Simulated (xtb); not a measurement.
**C2H4ClSeSi− (SMILES Cl/C=C/[SiH2][Se-]): GFN0-xTB**

Aim: the vertical singlet–triplet gap of C2H4ClSeSi− at GFN0-xTB, from 2 runs. 

Program for the calculation: xtb 6.7.1.

## 1. Starting point

The species is C2H4ClSeSi− (9 atoms), meant as a singlet with charge -1. As SMILES, `Cl/C=C/[SiH2][Se-]`. Geometry: a GFN2-xTB relaxation, a rough one for these elements and not checked as a minimum. This is one conformer, not always the lowest.

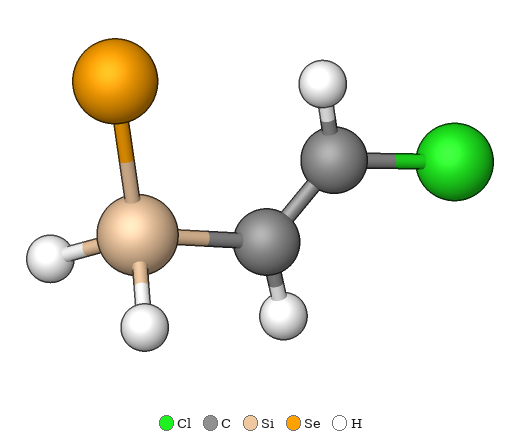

Viewed from a chosen angle; chlorine green, carbon grey, silicon light orange, selenium orange, hydrogen white.

## 2. Energy and gradient at GFN0-xTB

.CHRG reads:

```
-1
```

.UHF reads:

```
0
```

geom.xyz reads:

```xyz
9
start
Cl     3.05723000     0.31481000    -0.50270000
C      1.31577000     0.45391000    -0.39729000
C      0.55408000    -0.43462000     0.18804000
Si    -1.32442000    -0.22709000     0.26940000
Se    -2.04081000     1.58280000    -0.68994000
H      0.95403000     1.35278000    -0.86900000
H      0.98829000    -1.31483000     0.64283000
H     -1.86125000    -1.44873000    -0.34284000
H     -1.64294000    -0.27902000     1.70150000
```

Command:

```sh
xtb geom.xyz --grad --gfn0 | tee geom.out
```

What it wrote (excerpt; [...] marks lines left out):

```text
* xtb version 6.7.1
[...]
[WARNING] Please study the warnings concerning your input carefully
-1- prog_main_parseArguments: The use of '--gfn0' is discouraged, please use '--gfn 0' next time
########################################################################
[...]
          :  # basis functions                  46          :
[...]
          :  # electrons                        30          :
[...]
 Zeroth order Hamiltonian       ...        0 min,  0.000 sec ( 10.499%)
[...]
         ::                     SUMMARY                     ::
         :::::::::::::::::::::::::::::::::::::::::::::::::::::
         :: total energy             -17.267086506918 Eh    ::
         :: gradient norm              0.053552124048 Eh/a0 ::
         :: HOMO-LUMO gap              3.693829792734 eV    ::
         ::.................................................::
         :: H0 energy                -16.166004245477 Eh    ::
         :: repulsion energy           0.154119191486 Eh    ::
         :: electrostat energy        -1.251867887151 Eh    ::
         :: -> Gsolv                   0.000000000000 Eh    ::
         ::    -> Gsasa                0.000000000000 Eh    ::
         ::    -> Gshift               0.000000000000 Eh    ::
         :: dispersion energy         -0.003333565776 Eh    ::
         :: short-range corr.          0.000000000000 Eh    ::
         :: add. restraining           0.000000000000 Eh    ::
         :: total charge              -1.000000000000 e     ::
         :::::::::::::::::::::::::::::::::::::::::::::::::::::
[...]
        15        2.0000           -0.4049926             -11.0204 (HOMO)
        16                         -0.2692468              -7.3266 (LUMO)
[...]
     #   Z          covCN         q      C6AA      α(0)
     1  17 Cl       0.926    -0.370   108.989    15.959
     2   6 C        2.824     0.002    29.523     8.875
     3   6 C        2.818    -0.421    42.750    10.679
     4  14 Si       3.621     0.569   135.572    21.565
     5  34 Se       0.883    -0.643   247.083    27.562
     6   1 H        0.926     0.078     1.998     2.211
     7   1 H        0.925     0.113     1.670     2.021
     8   1 H        0.917    -0.164     8.433     4.542
     9   1 H        0.917    -0.164     8.432     4.542
[...]
     #   Z sym  total        # sym  WBO       # sym  WBO       # sym  WBO
 ---------------------------------------------------------------------------
     1  17 Cl   1.186 --     2 C    1.008     3 C    0.100
     2   6 C    3.921 --     3 C    1.879     1 Cl   1.008     6 H    0.955
     3   6 C    3.894 --     2 C    1.879     7 H    0.953     4 Si   0.921
                             1 Cl   0.100
     4  14 Si   4.223 --     5 Se   1.399     3 C    0.921     9 H    0.878
                             8 H    0.878
     5  34 Se   1.481 --     4 Si   1.399
     6   1 H    0.994 --     2 C    0.955
     7   1 H    0.993 --     3 C    0.953
     8   1 H    0.914 --     4 Si   0.878
     9   1 H    0.914 --     4 Si   0.878
 ---------------------------------------------------------------------------
[...]
          | TOTAL ENERGY              -17.267086506918 Eh   |
          | GRADIENT NORM               0.053552124048 Eh/α |
          | HOMO-LUMO GAP               3.693829792734 eV   |
           -------------------------------------------------
[...]
```

Standard error:

```text
normal termination of xtb
```

Wall time 0.031 s (1 thread of Intel Xeon 6975P-C (Granite Rapids), shared host).

## 3. The triplet at the same level

mol.xyz reads:

```xyz
9
start
Cl     3.05723000     0.31481000    -0.50270000
C      1.31577000     0.45391000    -0.39729000
C      0.55408000    -0.43462000     0.18804000
Si    -1.32442000    -0.22709000     0.26940000
Se    -2.04081000     1.58280000    -0.68994000
H      0.95403000     1.35278000    -0.86900000
H      0.98829000    -1.31483000     0.64283000
H     -1.86125000    -1.44873000    -0.34284000
H     -1.64294000    -0.27902000     1.70150000
```

Command:

```sh
xtb --gfn0 --chrg -1 --uhf 2 --json --grad -- mol.xyz | tee xtb.out
```

What it wrote (excerpt; [...] marks lines left out):

```text
* xtb version 6.7.1
[...]
          :  # basis functions                  46          :
[...]
          :  # electrons                        30          :
[...]
 Zeroth order Hamiltonian       ...        0 min,  0.000 sec ( 10.321%)
[...]
         ::                     SUMMARY                     ::
         :::::::::::::::::::::::::::::::::::::::::::::::::::::
         :: total energy             -17.132067658260 Eh    ::
         :: gradient norm              0.193867962883 Eh/a0 ::
         :: HOMO-LUMO gap              1.067100178847 eV    ::
         ::.................................................::
         :: H0 energy                -16.030985396820 Eh    ::
         :: repulsion energy           0.154119191486 Eh    ::
         :: electrostat energy        -1.251867887151 Eh    ::
         :: -> Gsolv                   0.000000000000 Eh    ::
         ::    -> Gsasa                0.000000000000 Eh    ::
         ::    -> Gshift               0.000000000000 Eh    ::
         :: dispersion energy         -0.003333565776 Eh    ::
         :: short-range corr.          0.000000000000 Eh    ::
         :: add. restraining           0.000000000000 Eh    ::
         :: total charge              -1.000000000000 e     ::
         :::::::::::::::::::::::::::::::::::::::::::::::::::::
[...]
        16        1.0000           -0.2692468              -7.3266 (HOMO)
        17                         -0.2300316              -6.2595 (LUMO)
[...]
     #   Z          covCN         q      C6AA      α(0)
     1  17 Cl       0.926    -0.370   108.989    15.959
     2   6 C        2.824     0.002    29.523     8.875
     3   6 C        2.818    -0.421    42.750    10.679
     4  14 Si       3.621     0.569   135.572    21.565
     5  34 Se       0.883    -0.643   247.083    27.562
     6   1 H        0.926     0.078     1.998     2.211
     7   1 H        0.925     0.113     1.670     2.021
     8   1 H        0.917    -0.164     8.433     4.542
     9   1 H        0.917    -0.164     8.432     4.542
[...]
          | TOTAL ENERGY              -17.132067658260 Eh   |
          | GRADIENT NORM               0.193867962883 Eh/α |
          | HOMO-LUMO GAP               1.067100178847 eV   |
           -------------------------------------------------
[...]
```

Standard error:

```text
normal termination of xtb
```

It took 0.026 s on 1 thread of Intel Xeon 6975P-C (Granite Rapids), shared host.

## 4. Summary of results

At GFN0-xTB:

| quantity | value |
| --- | --- |
| singlet: total energy | -17.26709 Eh |
| singlet: HOMO energy | -11.02 eV |
| singlet: LUMO energy | -7.33 eV |
| singlet: HOMO–LUMO gap | 3.69 eV |
| singlet: dispersion energy | -8.75 kJ/mol |
| singlet: largest force on an atom | 1.680 eV/Å |
| singlet: mean polarisability (D4 model) | 98.0 bohr³ |
| triplet: total energy | -17.13207 Eh |
| triplet: HOMO energy (partly filled) | -7.33 eV |
| triplet: LUMO energy | -6.26 eV |
| triplet: dispersion energy | -8.75 kJ/mol |
| triplet: largest force on an atom | 6.869 eV/Å |
| triplet: mean polarisability (D4 model) | 98.0 bohr³ |
| vertical energy of the triplet above the singlet | 3.674 eV |

In words: The method runs without spin polarisation, so open shells lack the exchange term that lowers high spin: such gaps come out too high and can have the wrong sign. The largest force (singlet) is 1.68 eV/Å: the shape isn't a stationary point for this species at this level. At this shape the triplet lies 3.67 eV (354 kJ/mol) above the singlet. For an anion a state so high probably lies above electron detachment.
